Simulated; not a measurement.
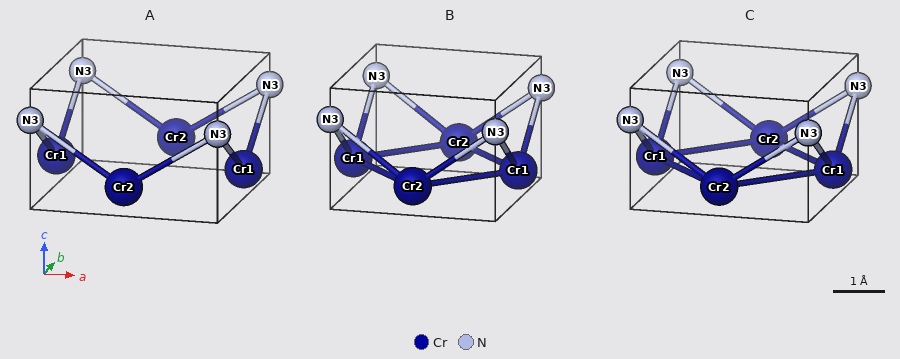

3 geometries from one relaxation of a crystal of Cr2N (a generated structure, set up in P4mm) (coarse preliminary run), in shuffled order. A ball-and-stick model of the cell of the calculation, seen slightly off an axis.

These are results of DFT PBE, scalar-relativistic, plane waves, PAW, not measurements. Set-up: plane-wave cutoff 420 eV; k-point mesh 4 × 4 × 8; occupations gaussian; smearing width 0.1 eV; collinear spin; cell and atoms relaxed; force threshold 0.04 eV/Å; at most 70 steps.

### Put them in the order of the run, from the start to the converged end.

A, C, B. They are steps 0, 1, 7, at +1.467 eV per cell of the calculation, +0.606 eV per cell of the calculation relative to the last. The energy falls by 1.467 eV per cell of the calculation in 6 accepted moves (7 points after the start). The largest force component goes from 0.017 to 0.0005 eV/Å. The pressure goes from −29.82 to 0.04 GPa. The SCF was repeated once at an unchanged geometry on a basis and grid sized afresh for the cell, which shifted the energy by 7.6 meV per cell of the calculation at most. The atom that moves furthest relative to the cell is N3 (0.006 Å along +c). Largest moves by element: N 0.006 Å, Cr 0.003 Å. The drawn cell changes as follows: a = b 3.865 → 3.407 Å (−11.8 %), c 2.482 → 2.498 Å (+0.6 %); the volume changes by −21.8 %. Some distances before and after: Cr1–Cr2 2.733 → 2.409 Å, Cr1–N3 2.302 → 2.112 Å, Cr1–Cr1 2.482 → 2.498 Å. Bond angles that change, for instance: N3–Cr1–N3 115.0° → 107.5°, N3–Cr1–N3 65.4° → 72.5°, N3–Cr1–N3 114.2° → 107.5°. The space group (tolerance 0.01 Å) goes from P4mm (No. 99) to P4/mmm (No. 123).

Limits of the set-up: the k-point mesh is coarse for a cell with partly filled bands.

Run time: the PBE cell relaxation behind this (3 atoms in its input) took 59 s of wall time on one thread of Intel Xeon at 2.7 GHz, with a peak memory of 0.38 GiB. The command was `dft run input.yaml --threads 1 --pin off --max-ram 2560MiB --backend cpu --events-out ev --progress --plain --runs-dir out`. The host was shared, so the time is rough. The program was a development build.
